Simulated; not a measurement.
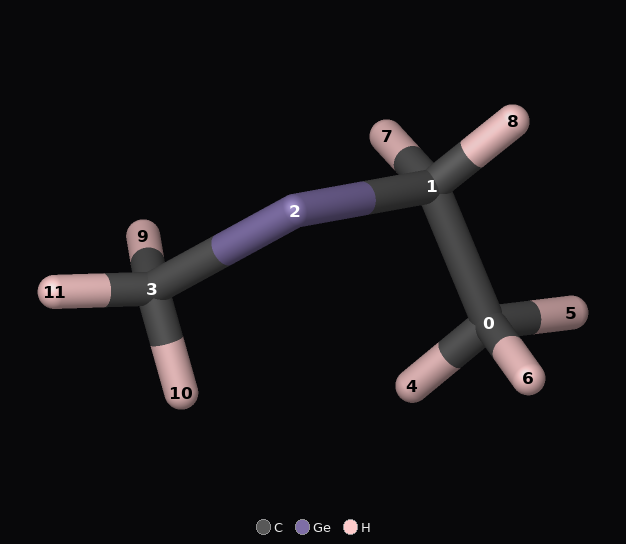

The picture shows the input geometry. Atoms are numbered from 0, in the order of the input.

Input:

```yaml
crystal:
  periodic: [false, false, false]
  atoms:
    - {symbol: C, position_ang: [-0.789621, 1.293494, 0.275448]}
    - {symbol: C, position_ang: [-0.477827, 0.049141, 1.109122]}
    - {symbol: Ge, position_ang: [1.418972, -0.516100, 0.783492]}
    - {symbol: C, position_ang: [1.125940, -1.235666, -1.053868]}
    - {symbol: H, position_ang: [-0.766089, 1.077806, -0.795601]}
    - {symbol: H, position_ang: [-1.781637, 1.693439, 0.504273]}
    - {symbol: H, position_ang: [-0.074846, 2.102698, 0.461914]}
    - {symbol: H, position_ang: [-1.163099, -0.763636, 0.845759]}
    - {symbol: H, position_ang: [-0.612723, 0.266400, 2.171848]}
    - {symbol: H, position_ang: [0.204505, -1.819518, -1.133672]}
    - {symbol: H, position_ang: [1.022501, -0.375236, -1.728079]}
    - {symbol: H, position_ang: [1.970924, -1.828124, -1.406634]}
basis:
  gaussian: {orbitals: def2-SVP}
hamiltonian: {xc: {name: revPBE}, dispersion: d3bjatm}
md: {timestep: 1 fs, n_steps: 50, ensemble: nve, temperature: 700, initial_velocities: maxwell_boltzmann, seed: 107}
```

It was started with:

```sh
dft run in.yaml --threads 4 --pin off --events-out ev --progress --plain --max-ram 10444MiB
```

Output (its end):

```
mean field -59743.47853505 eV, -2195.5323405787 hartree, gradient 2.0e-5 eV, S^2 0.000000; 1 other end points of the search recorded, 0 dependent functions left out
the calculation of the forces begins
reference -59743.47857694 eV, -2195.5323421183 hartree; 29, 29 occupied and 85, 85 virtual orbitals, 1289 factors
md step    50: t =    50.00 fs  T =   255.9 K  F+E_penalty+E_count = -59744.14017451 eV  E_kin = 0.330743 eV  conserved = -59743.80943165 eV  (30 SCF iters, 3 dispersion substeps)
Total energy: -59744.14021640 eV, -2195.5566569200 hartree
Atom 0 at    -0.574079     1.112941     0.267811 Å, force     2.048666     0.870084    -0.094378 eV/Å
Atom 1 at    -0.520556    -0.201971     1.126168 Å, force    -2.179402     0.869530     0.603780 eV/Å
Atom 2 at     1.394995    -0.448040     0.776855 Å, force     0.563723     0.266324     0.177267 eV/Å
Atom 3 at     1.027353    -1.159267    -1.049943 Å, force    -1.297896     0.350300     0.241461 eV/Å
Atom 4 at    -0.720128     0.942061    -0.851044 Å, force    -0.458644     0.261821     1.155418 eV/Å
Atom 5 at    -1.093809     2.018636     0.732597 Å, force     0.105537    -0.985122    -0.611732 eV/Å
Atom 6 at     0.558219     1.546037     0.233247 Å, force    -1.154692    -0.283779     0.021658 eV/Å
Atom 7 at    -1.321179    -0.891002     0.708514 Å, force     0.730017     0.151494     0.598167 eV/Å
Atom 8 at    -0.732063     0.071067     2.217469 Å, force    -0.016199    -0.435059    -0.985973 eV/Å
Atom 9 at    -0.116157    -1.059080    -1.307743 Å, force     2.059586    -0.348996    -0.056626 eV/Å
Atom 10 at     1.774626    -0.752373    -1.755066 Å, force    -0.281899    -0.279061    -0.420040 eV/Å
Atom 11 at     1.293164    -2.192270    -0.738804 Å, force    -0.118795    -0.437534    -0.629002 eV/Å
Dipole moment:    -0.188103     0.045556    -0.077685 e Å
```

The run converged.

Run time: the run behind this (12 atoms in its input) needed 59 s on 4 threads of Arm Neoverse V1. The host was shared, and the program was a development build.
